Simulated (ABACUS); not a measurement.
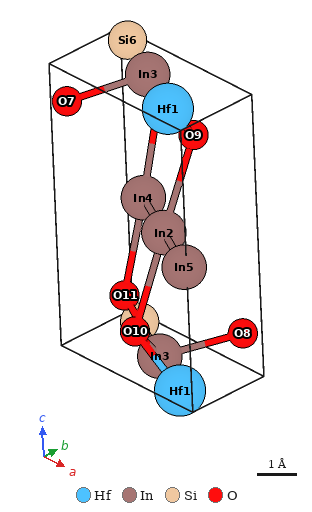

Starting structure of solid HfIn4SiO6 (a generated structure, set up in C2). The picture is a ball-and-stick view of the cell of the calculation, seen slightly off an axis.

The run lets cell and atoms move.

Theory: Kohn-Sham DFT of a periodic cell, PBE, PseudoDojo NC SR 0.4.1 PBE standard (ABACUS 3.10.1).

Input
```
INPUT_PARAMETERS
suffix              HfIn4SiO6
calculation         cell-relax
basis_type          pw
pseudo_dir          ./
symmetry            1
dft_functional      pbe
ecutwfc             84
pseudo_rcut         7
nspin               1
nbands              63
ks_solver           dav
smearing_method     fd
smearing_sigma      0.00734986
scf_thr             1e-08
scf_nmax            100
mixing_type         broyden
mixing_beta         0.7
cal_force           1
cal_stress          1
relax_nmax          60
force_thr_ev        0.02
relax_method        cg
out_stru            1
stress_thr          0.5
press1              50
press2              50
press3              50
kpar                4
```

Command:
```bash
OMP_NUM_THREADS=1 mpirun -np 4 abacus > log
```

> What does the optimiser find from here?

The largest moves relative to the cell, 0.038 Å, are those of O7, O8, O9 and O10. O10 goes along [1 0 3]. Largest moves by element: O 0.038 Å, In 0.013 Å. Hf and Si stay in place. Cell: a = b 5.431 → 5.358 Å (−1.4 %), c 7.636 → 7.374 Å (−3.4 %), α 97.0° → 97.1°, β 97.0° → 97.1°. Volume −6.1 %. Some distances before and after: In5–O7 2.727 → 2.595 Å, In2–O10 2.726 → 2.594 Å, In2–In4 3.177 → 3.113 Å, In4–In5 3.171 → 3.119 Å. The space group stays C2 (No. 5). The energy rises by 11.8 meV per atom in 10 geometry steps. With the target pressure of 5 GPa, the enthalpy E + pV changes by −18.4 meV per atom. Largest force component: 0.12 eV/Å at the start, 0.0068 eV/Å at the end. Pressure: −0.81 GPa at the start and 5.00 GPa at the end.

History of the run:

```
step  E − E(0), meV/atom  largest force component, eV/Å  pressure, GPa  volume, Å³/atom
   0                0.00                         0.1220          -0.81           15.770
   1               42.39                         0.9688          11.96           14.455
   2                6.93                         0.4019           4.54           15.142
   3                8.03                         0.4295           4.89           15.106
   4                8.84                         0.1840           4.96           14.958
   5               12.27                         0.1037           5.11           14.809
   6               11.99                         0.0320           4.96           14.798
   7               12.02                         0.0259           4.95           14.797
   8               12.35                         0.0145           5.17           14.786
   9               12.24                         0.0148           5.10           14.790
  10               11.80                         0.0068           5.00           14.803
```

After the run, drawn alike:

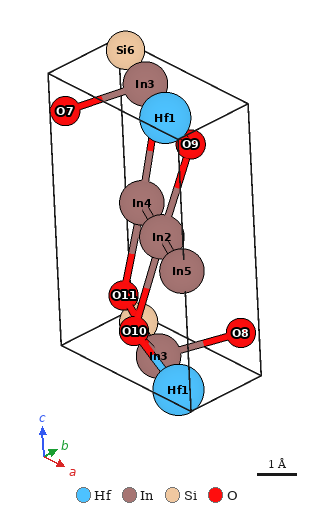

Run time: the PBE cell relaxation behind this (12 atoms in its input) took 32 min of wall time on 4 MPI ranks of Intel Xeon Platinum 8375C (Ice Lake). The host was shared with other jobs.
